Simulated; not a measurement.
# CH5Cl2NOSi: molecular dynamics

Purpose: to follow the molecule's vibrations and see whether its bonds hold. The start is relaxed first. Runs: 150 steps of 1 fs under a Nosé-Hoover thermostat at 50 K; 40 steps of 2 fs under a Nosé-Hoover thermostat at 3000 K. SMILES of the start: CO[Si](N)(Cl)Cl.

Method: RKS PBE0-D4/def2-SVP.

1 further run of the same task is left out (it didn't finish).

## 1. Starting point

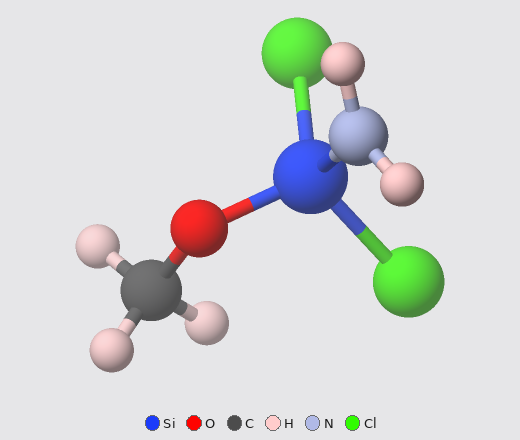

The starting structure, seen from a free direction (silicon blue, oxygen red, carbon dark grey, hydrogen pink, nitrogen light blue, chlorine green).

Structure file:

```xyz
11

Si    0.0000    0.0000    0.0000
O     0.0000    0.0000    1.6800
C    -1.1112   -0.3437    2.4945
H    -1.8140   -0.9775    1.9143
H    -0.7584   -0.9037    3.3856
H    -1.6313    0.5809    2.8212
N     1.7163    0.0000   -0.6061
H     2.2145   -0.9180   -0.7868
H     2.2175    0.9180   -0.7783
Cl   -1.0032    1.7381   -0.7093
Cl   -1.0032   -1.7381   -0.7093
```

## 2. Preparing the start

File input.yaml:

```yaml
crystal:
  periodic: [false, false, false]
  atoms:
    - { symbol: Si, position_ang: [0.0, 0.0, 0.0] }
    - { symbol: O, position_ang: [0.0, 0.0, 1.68] }
    - { symbol: C, position_ang: [-1.1112, -0.3437, 2.4945] }
    - { symbol: H, position_ang: [-1.814, -0.9775, 1.9143] }
    - { symbol: H, position_ang: [-0.7584, -0.9037, 3.3856] }
    - { symbol: H, position_ang: [-1.6313, 0.5809, 2.8212] }
    - { symbol: "N", position_ang: [1.7163, 0.0, -0.6061] }
    - { symbol: H, position_ang: [2.2145, -0.918, -0.7868] }
    - { symbol: H, position_ang: [2.2175, 0.918, -0.7783] }
    - { symbol: Cl, position_ang: [-1.0032, 1.7381, -0.7093] }
    - { symbol: Cl, position_ang: [-1.0032, -1.7381, -0.7093] }
basis:
  gaussian: { orbitals: def2-SVP }
hamiltonian:
  xc: pbe0
  dispersion: d4
relax:
  f_tol: 0.02
  max_steps: 40
```

Started as:

```sh
dft run input.yaml --threads 2 --pin off --max-ram 3072MiB --backend cpu --events-out ev --progress --plain --runs-dir out
```

Standard output, shortened:

```text
Warning: RAYON_NUM_THREADS=2 ignored (pool sized by the plan → 2); use --threads N
[...]
Functional definition: PBE0
[...]
1255 factors; integrals over basis functions are off by at most 5.0e-4 eV
[...]
mean field -37552.17033922 eV, -1380.0168061911 hartree, gradient 4.3e-5 eV, S^2 0.000000; 0 other end points of the search recorded, 0 dependent functions left out
[...]
reference -37552.17036622 eV, -1380.0168071832 hartree; 37, 37 occupied and 84, 84 virtual orbitals, 1255 factors
relax step   1: F+E_penalty+E_count = -37552.44617970 eV  Δ(F+E_penalty+E_count) = +0.000e0 eV  max|allowed force component| = 2.158e0 eV/Å  Δτ_max = 0.0000 Å  (26 SCF iters, accepted)
[...]
relax step   3: F+E_penalty+E_count = -37552.96274378 eV  Δ(F+E_penalty+E_count) = -6.751e-2 eV  max|allowed force component| = 3.532e-1 eV/Å  Δτ_max = 0.0597 Å  (29 SCF iters, accepted)
[...]
relax step   5: F+E_penalty+E_count = -37552.97781797 eV  Δ(F+E_penalty+E_count) = -6.508e-3 eV  max|allowed force component| = 4.927e-2 eV/Å  Δτ_max = 0.0575 Å  (25 SCF iters, accepted)
[...]
relax step   7: F+E_penalty+E_count = -37552.98546742 eV  Δ(F+E_penalty+E_count) = -2.782e-3 eV  max|allowed force component| = 1.130e-1 eV/Å  Δτ_max = 0.0376 Å  (25 SCF iters, accepted)
[...]
relax step   9: F+E_penalty+E_count = -37552.98945818 eV  Δ(F+E_penalty+E_count) = -5.140e-4 eV  max|allowed force component| = 2.242e-2 eV/Å  Δτ_max = 0.0596 Å  (29 SCF iters, accepted)
[...]
relax step  10: F+E_penalty+E_count = -37552.99010745 eV  Δ(F+E_penalty+E_count) = -6.493e-4 eV  max|allowed force component| = 4.197e-2 eV/Å  Δτ_max = 0.0442 Å  (28 SCF iters, accepted)
[...]
```

## 3. The log goes on: start relaxed

The log, continued, shortened:

```text
1255 factors; integrals over basis functions are off by at most 4.5e-4 eV
mean field -37552.70591881 eV, -1380.0364883779 hartree, gradient 7.5e-6 eV, S^2 0.000000; 0 other end points of the search recorded, 0 dependent functions left out
[...]
reference -37552.70594476 eV, -1380.0364893316 hartree; 37, 37 occupied and 84, 84 virtual orbitals, 1255 factors
relax step  11: F+E_penalty+E_count = -37552.99031239 eV  Δ(F+E_penalty+E_count) = -2.049e-4 eV  max|allowed force component| = 3.539e-2 eV/Å  Δτ_max = 0.0177 Å  (29 SCF iters, accepted)
[...]
relax step  16: F+E_penalty+E_count = -37552.99072763 eV  Δ(F+E_penalty+E_count) = -3.581e-5 eV  max|allowed force component| = 2.958e-2 eV/Å  Δτ_max = 0.0095 Å  (23 SCF iters, accepted)
[...]
Atom 1 at     0.045476    -0.257097     1.626563 Å, force    -0.003181     0.002290    -0.003231 eV/Å
Atom 2 at    -1.094403    -0.358592     2.442501 Å, force    -0.001097     0.001110     0.000489 eV/Å
Atom 3 at    -1.729714    -1.209239     2.141065 Å, force     0.000827     0.002515     0.001263 eV/Å
Atom 4 at    -0.766094    -0.515870     3.479929 Å, force    -0.000502    -0.000565    -0.000672 eV/Å
Atom 5 at    -1.700520     0.562942     2.401560 Å, force     0.002628    -0.003344    -0.000433 eV/Å
Atom 6 at     1.604436     0.002471    -0.671168 Å, force     0.011162    -0.001651     0.000913 eV/Å
Atom 7 at     2.163622    -0.834764    -0.779262 Å, force    -0.007318     0.017634     0.001141 eV/Å
Atom 8 at     2.149481     0.855665    -0.679818 Å, force    -0.003717    -0.016405    -0.000739 eV/Å
Atom 9 at    -0.887267     1.740765    -0.418152 Å, force    -0.000130     0.000478     0.002575 eV/Å
Atom 10 at    -1.013279    -1.589535    -0.837575 Å, force     0.002776     0.000034     0.001338 eV/Å
Dipole moment:     0.329678    -0.033054     0.193430 e Å
```

It took 91 s on 2 threads of Arm Neoverse V1, shared host; peak memory 0.28 GiB.

Step by step:

```csv
step,energy from step 1 (eV),largest force component (eV/Å)
1,0.0000,2.1580
2,-0.4491,1.3621
3,-0.5166,0.3532
4,-0.5251,0.1308
5,-0.5316,0.0493
6,-0.5365,0.1482
7,-0.5393,0.1130
8,-0.5428,0.0390
9,-0.5433,0.0224
10,-0.5439,0.0420
11,-0.5441,0.0354
12,-0.5444,0.0043
13,-0.5444,0.0213
14,-0.5445,0.0204
15,-0.5445,0.0325
16,-0.5445,0.0296
17,-0.5446,0.0176
```

Step 1 is the start.

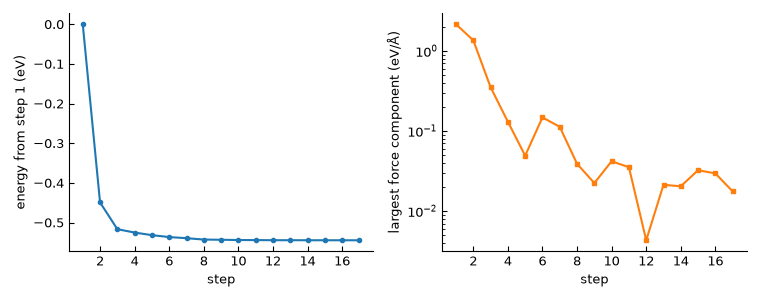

Energy and largest force along the relaxation.

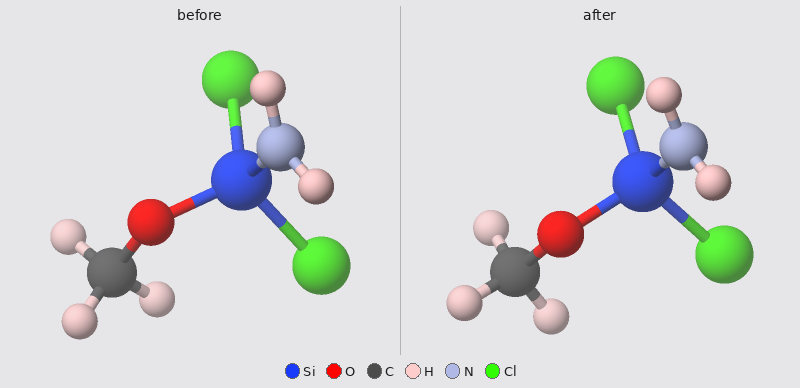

Before and after, at one scale.

After: Bond lengths: Si1–O2 1.641 Å, O2–C3 1.405 Å, C3–H4 1.104 Å, C3–H5 1.099 Å, C3–H6 1.104 Å, Si1–N7 1.689 Å, N7–H8 1.013 Å, N7–H9 1.012 Å, Si1–Cl10 2.058 Å, Si1–Cl11 2.060 Å. Angles (14 of 16 angles, heavy atoms first): Si1–O2–C3 126.1°, O2–Si1–N7 113.8°, O2–Si1–Cl10 108.2°, O2–Si1–Cl11 107.5°, N7–Si1–Cl10 108.5°, N7–Si1–Cl11 109.5°, Cl10–Si1–Cl11 109.3°, O2–C3–H4 111.3°, O2–C3–H5 108.4°, O2–C3–H6 111.3°, Si1–N7–H8 121.9°, Si1–N7–H9 121.2°, H4–C3–H5 108.6°, H4–C3–H6 108.5°.

## 4. Run 1

150 steps of 1 fs under a Nosé-Hoover thermostat at 50 K, from the relaxed start.

File input.yaml:

```yaml
crystal:
  periodic: [false, false, false]
  atoms:
    - { symbol: Si, position_ang: [0.055262, -0.040748, 0.000156] }
    - { symbol: O, position_ang: [0.045476, -0.257097, 1.626563] }
    - { symbol: C, position_ang: [-1.094403, -0.358592, 2.442501] }
    - { symbol: H, position_ang: [-1.729714, -1.209239, 2.141065] }
    - { symbol: H, position_ang: [-0.766094, -0.51587, 3.479929] }
    - { symbol: H, position_ang: [-1.70052, 0.562942, 2.40156] }
    - { symbol: "N", position_ang: [1.604436, 0.002471, -0.671168] }
    - { symbol: H, position_ang: [2.163622, -0.834764, -0.779262] }
    - { symbol: H, position_ang: [2.149481, 0.855665, -0.679818] }
    - { symbol: Cl, position_ang: [-0.887267, 1.740765, -0.418152] }
    - { symbol: Cl, position_ang: [-1.013279, -1.589535, -0.837575] }
basis:
  gaussian: { orbitals: def2-SVP }
hamiltonian:
  xc: pbe0
  dispersion: d4
md:
  timestep: 1.0
  n_steps: 150
  ensemble: nvt_nose_hoover
  temperature: 50.0
  initial_velocities: maxwell_boltzmann
  seed: 770302
  nose_hoover: { tau: 50.0, chain_length: 1 }
```

Started as:

```sh
dft run input.yaml --threads 2 --pin off --max-ram 3072MiB --backend cpu --events-out ev --progress --plain --runs-dir out
```

Standard output, shortened:

```text
Warning: RAYON_NUM_THREADS=2 ignored (pool sized by the plan → 2); use --threads N
[...]
[... 1 set-up line as earlier in the session ...]
[...]
1253 factors; integrals over basis functions are off by at most 4.6e-4 eV
[...]
mean field -37552.70618506 eV, -1380.0364981626 hartree, gradient 2.3e-5 eV, S^2 0.000000; 0 other end points of the search recorded, 0 dependent functions left out
[...]
reference -37552.70621076 eV, -1380.0364991068 hartree; 37, 37 occupied and 84, 84 virtual orbitals, 1253 factors
md step     0: t =     0.00 fs  T =    50.0 K  F+E_penalty+E_count = -37552.99076881 eV  E_kin = 0.058167 eV  conserved = -37552.93260181 eV  (26 SCF iters)
[...]
md step    19: t =    19.00 fs  T =    16.7 K  F+E_penalty+E_count = -37552.94929288 eV  E_kin = 0.019480 eV  conserved = -37552.93156026 eV  (25 SCF iters)
[...]
md step    38: t =    38.00 fs  T =    24.5 K  F+E_penalty+E_count = -37552.95220838 eV  E_kin = 0.028541 eV  conserved = -37552.93115536 eV  (25 SCF iters, 3 dispersion substeps)
[...]
md step    57: t =    57.00 fs  T =    44.9 K  F+E_penalty+E_count = -37552.96260277 eV  E_kin = 0.052266 eV  conserved = -37552.93134777 eV  (25 SCF iters, 3 dispersion substeps)
[...]
md step    75: t =    75.00 fs  T =    18.6 K  F+E_penalty+E_count = -37552.91544738 eV  E_kin = 0.021688 eV  conserved = -37552.93042735 eV  (25 SCF iters, 3 dispersion substeps)
md step    76: t =    76.00 fs  T =    25.3 K  F+E_penalty+E_count = -37552.92336283 eV  E_kin = 0.029445 eV  conserved = -37552.93119738 eV  (25 SCF iters, 3 dispersion substeps)
```

## 5. More of the same log: dynamics from the start

The log, continued, shortened:

```text
md step    77: t =    77.00 fs  T =    32.3 K  F+E_penalty+E_count = -37552.93117779 eV  E_kin = 0.037574 eV  conserved = -37552.93169602 eV  (27 SCF iters, 3 dispersion substeps)
[...]
md step    95: t =    95.00 fs  T =    59.5 K  F+E_penalty+E_count = -37552.93801429 eV  E_kin = 0.069187 eV  conserved = -37552.93154326 eV  (27 SCF iters, 3 dispersion substeps)
[...]
md step   113: t =   113.00 fs  T =    72.6 K  F+E_penalty+E_count = -37552.92268877 eV  E_kin = 0.084478 eV  conserved = -37552.93151867 eV  (27 SCF iters, 3 dispersion substeps)
[...]
md step   131: t =   131.00 fs  T =    60.5 K  F+E_penalty+E_count = -37552.88016711 eV  E_kin = 0.070398 eV  conserved = -37552.93117694 eV  (28 SCF iters, 3 dispersion substeps)
[...]
Atom 1 at     0.075659    -0.263909     1.657433 Å, force    -0.259441    -0.176009    -0.193266 eV/Å
Atom 2 at    -1.069282    -0.423241     2.456016 Å, force    -0.827694     0.877516    -0.180922 eV/Å
Atom 3 at    -1.761783    -1.230408     2.117490 Å, force     0.557576     0.063109     0.119974 eV/Å
Atom 4 at    -0.744899    -0.569888     3.487252 Å, force     0.015630    -0.300311     0.227763 eV/Å
Atom 5 at    -1.680319     0.517526     2.443124 Å, force     0.282676    -0.393011     0.031353 eV/Å
Atom 6 at     1.627305    -0.027539    -0.628525 Å, force    -1.299476    -0.293502     0.720963 eV/Å
Atom 7 at     2.171355    -0.842933    -0.825280 Å, force     0.115493    -0.620655     0.005095 eV/Å
Atom 8 at     2.067737     0.790408    -0.962702 Å, force     0.402989     1.143764    -0.341822 eV/Å
Atom 9 at    -0.904849     1.752137    -0.465691 Å, force     0.301168    -0.426294     0.270551 eV/Å
Atom 10 at    -1.017664    -1.562842    -0.844221 Å, force    -0.144619    -0.092190     0.131087 eV/Å
Dipole moment:     0.256575    -0.049267     0.115944 e Å
```

Wall time 11 min (2 threads of Arm Neoverse V1, shared host); peak memory 0.3 GiB.

## 6. The trajectory

One step in 6; energies are changes from step 0:

```csv
time (fs),T (K),potential energy change (meV/atom),conserved energy change (meV/atom)
0.0,50,0.0,0.00
6.0,19,3.4,0.11
12.0,32,2.1,0.09
18.0,21,3.3,0.06
24.0,21,3.4,0.11
30.0,23,3.4,0.12
36.0,28,3.0,0.04
42.0,37,2.4,0.08
48.0,22,4.3,0.14
54.0,52,1.5,0.04
60.0,24,5.1,0.15
66.0,39,3.8,0.15
72.0,38,4.5,0.07
78.0,34,5.4,0.14
84.0,48,4.6,0.17
90.0,49,5.2,0.10
96.0,54,5.6,0.20
102.0,45,7.5,0.26
108.0,74,5.1,0.09
114.0,59,7.9,0.20
120.0,65,8.0,0.28
126.0,87,6.7,0.10
132.0,53,11.1,0.33
138.0,92,8.0,0.39
144.0,80,9.8,0.18
150.0,93,9.0,0.31
```

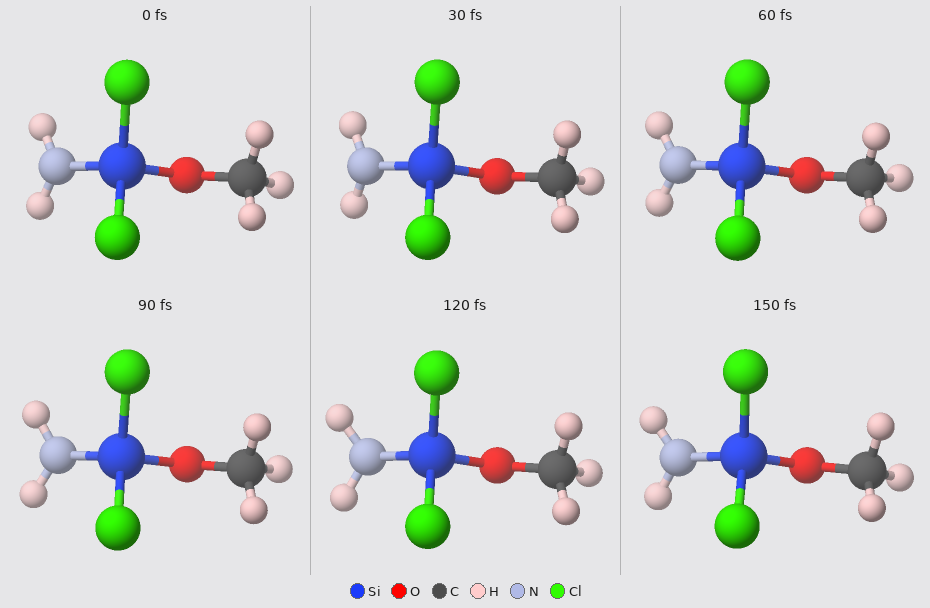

The system at six times, viewed from a chosen angle. Sticks join atoms within a bonding distance in each frame.

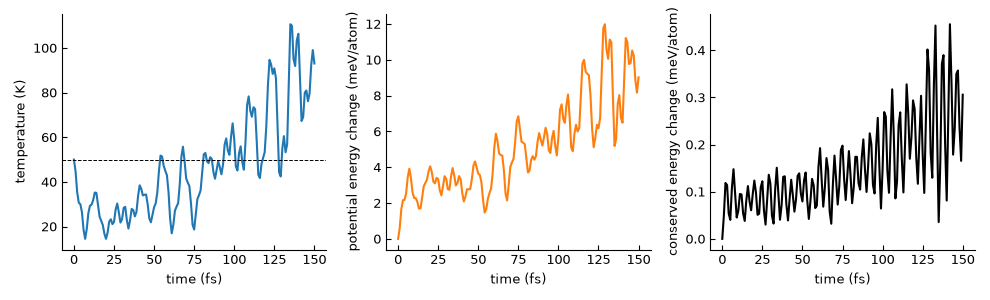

Time series of the run, each on its own scale. The dashed line is the set temperature.

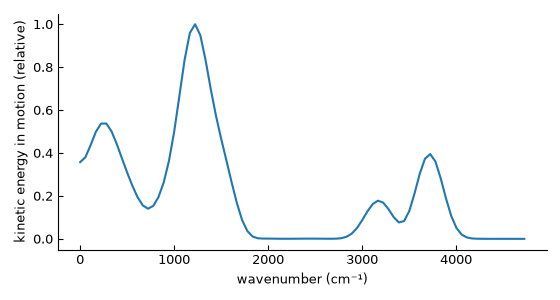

Power spectrum of the mass-weighted velocities; a run of 150 fs resolves no finer than about 440 cm⁻¹.

Maxima of the velocity power spectrum (cm⁻¹, relative height; resolution about 440 cm⁻¹): 280 (54), 1220 (100), 3720 (40).

## 7. Positions and forces

Positions (Å) and forces (eV/Å):

```xyz
11
time_fs=19.0 T=17 dE=0.0415
Si    0.066   -0.032   -0.001   -0.262   -0.205   -0.244
O     0.035   -0.281    1.612   -0.266    0.179    0.850
C    -1.114   -0.354    2.453    0.212   -0.156   -0.391
H    -1.732   -1.216    2.142    0.078   -0.056    0.254
H    -0.802   -0.455    3.516   -0.027   -0.017   -0.537
H    -1.759    0.537    2.349    0.200    0.114    0.031
N     1.602    0.006   -0.709    0.561   -0.253    0.164
H     2.204   -0.822   -0.652   -0.342    0.367   -0.070
H     2.156    0.860   -0.700   -0.185   -0.113    0.005
Cl   -0.884    1.742   -0.412   -0.002    0.064   -0.030
Cl   -1.010   -1.591   -0.828    0.032    0.077   -0.033
11
time_fs=38.0 T=25 dE=0.0386
Si    0.054   -0.047   -0.005    0.218    0.191    0.136
O     0.035   -0.280    1.625    0.280    0.033   -0.549
C    -1.109   -0.357    2.416   -0.132    0.222    0.810
H    -1.746   -1.230    2.191    0.197   -0.145   -0.017
H    -0.768   -0.388    3.471   -0.272   -0.173   -0.248
H    -1.748    0.534    2.311    0.006    0.150   -0.089
N     1.599    0.009   -0.704    0.746   -0.153    0.123
H     2.249   -0.790   -0.676   -0.605    0.496   -0.006
H     2.113    0.892   -0.735   -0.282   -0.289    0.021
Cl   -0.881    1.748   -0.408    0.049   -0.108   -0.004
Cl   -1.006   -1.589   -0.821   -0.204   -0.222   -0.176
11
time_fs=56.0 T=47 dE=0.0247
Si    0.053   -0.047   -0.007   -0.281    0.035    0.401
O     0.059   -0.265    1.627   -0.023    0.059   -0.361
C    -1.107   -0.350    2.403   -0.069   -0.034   -0.095
H    -1.679   -1.262    2.170   -0.088   -0.047   -0.064
H    -0.812   -0.395    3.448    0.083    0.002    0.430
H    -1.760    0.528    2.262   -0.018    0.015   -0.035
N     1.588    0.025   -0.664    1.188   -0.274   -0.400
H     2.194   -0.800   -0.769   -0.458    0.607    0.079
H     2.083    0.908   -0.804   -0.251   -0.386    0.079
Cl   -0.874    1.747   -0.404   -0.075   -0.011   -0.031
Cl   -1.018   -1.603   -0.828   -0.009    0.034   -0.002
11
time_fs=75.0 T=19 dE=0.0753
Si    0.050   -0.041    0.005    0.599   -0.219   -0.845
O     0.068   -0.245    1.615   -0.437   -0.081    1.121
C    -1.109   -0.351    2.416    0.046   -0.191   -1.187
H    -1.623   -1.290    2.135   -0.214    0.220    0.099
H    -0.865   -0.420    3.472    0.371    0.170    0.338
H    -1.769    0.521    2.224    0.063   -0.281    0.209
N     1.624    0.032   -0.644    0.117    0.085   -0.202
H     2.174   -0.792   -0.907   -0.334    0.513    0.169
H     2.065    0.931   -0.879   -0.317   -0.692    0.157
Cl   -0.873    1.746   -0.403   -0.144    0.089   -0.066
Cl   -1.033   -1.616   -0.838    0.250    0.386    0.206
11
time_fs=94.0 T=57 dE=0.0545
Si    0.074   -0.057   -0.014   -0.827    0.366    0.727
O     0.040   -0.237    1.626    0.152   -0.330   -0.463
C    -1.109   -0.371    2.420    0.028    0.209    0.283
H    -1.674   -1.309    2.222    0.093    0.362   -0.205
H    -0.784   -0.415    3.473   -0.039    0.063   -0.063
H    -1.746    0.530    2.291   -0.139   -0.382    0.080
N     1.627    0.020   -0.627    0.504    0.427   -0.382
H     2.091   -0.804   -0.991    0.106    0.184   -0.029
H     1.981    0.922   -0.961   -0.063   -0.654    0.127
Cl   -0.883    1.747   -0.408    0.120   -0.234   -0.046
Cl   -1.027   -1.597   -0.831    0.065   -0.011   -0.029
11
time_fs=112.0 T=73 dE=0.0659
Si    0.058   -0.037   -0.004    0.789   -0.006    0.016
O     0.015   -0.260    1.620    0.617    0.228   -0.693
C    -1.100   -0.377    2.431    0.262   -0.366    1.201
H    -1.672   -1.286    2.214   -0.139   -0.225   -0.084
H    -0.715   -0.445    3.475   -0.381   -0.011   -0.318
H    -1.778    0.476    2.380   -0.169    0.418   -0.173
N     1.655   -0.003   -0.637   -0.545    0.588    0.056
H     2.073   -0.841   -1.030   -0.026    0.175    0.031
H     1.990    0.874   -1.060   -0.153   -0.695    0.267
Cl   -0.887    1.732   -0.419   -0.041    0.214   -0.087
Cl   -1.014   -1.572   -0.824   -0.214   -0.319   -0.217
11
time_fs=131.0 T=61 dE=0.1106
Si    0.075   -0.013    0.012   -0.939   -0.406   -0.057
O     0.046   -0.278    1.614   -0.570    0.209    1.380
C    -1.099   -0.396    2.479    0.594    0.079   -1.002
H    -1.697   -1.236    2.125   -0.119   -0.590    0.258
H    -0.789   -0.506    3.534    0.114   -0.090   -0.372
H    -1.775    0.461    2.387    0.134    0.494    0.046
N     1.614   -0.016   -0.626    0.523    0.114   -0.131
H     1.998   -0.894   -0.934    0.243   -0.208   -0.114
H     2.035    0.788   -1.065    0.053    0.126   -0.028
Cl   -0.895    1.732   -0.442   -0.026    0.260    0.013
Cl   -1.014   -1.566   -0.833   -0.007    0.012    0.006
11
time_fs=150.0 T=93 dE=0.0992
Si    0.046   -0.035    0.035    0.856    0.218   -0.791
O     0.076   -0.264    1.657   -0.259   -0.176   -0.193
C    -1.069   -0.423    2.456   -0.828    0.877   -0.181
H    -1.762   -1.230    2.118    0.558    0.063    0.120
H    -0.745   -0.570    3.487    0.016   -0.300    0.228
H    -1.680    0.517    2.443    0.283   -0.393    0.031
N     1.627   -0.028   -0.628   -1.300   -0.293    0.721
H     2.171   -0.843   -0.825    0.116   -0.621    0.005
H     2.068    0.790   -0.963    0.403    1.144   -0.342
Cl   -0.905    1.752   -0.466    0.301   -0.426    0.271
Cl   -1.018   -1.563   -0.844   -0.145   -0.092    0.131
```

Reading of run 1. Against a set 50 K the second half averages 63 K, going from 19 to 93 K over that half. In 150 fs the run doesn't reach equilibrium. The conserved energy strays from its start by at most 0.46 meV/atom, 9.2 % of the mean kinetic energy, which is poor: the step of 1 fs is too long for the fastest motion. No bond forms or breaks.

[end of part 1 of 2]
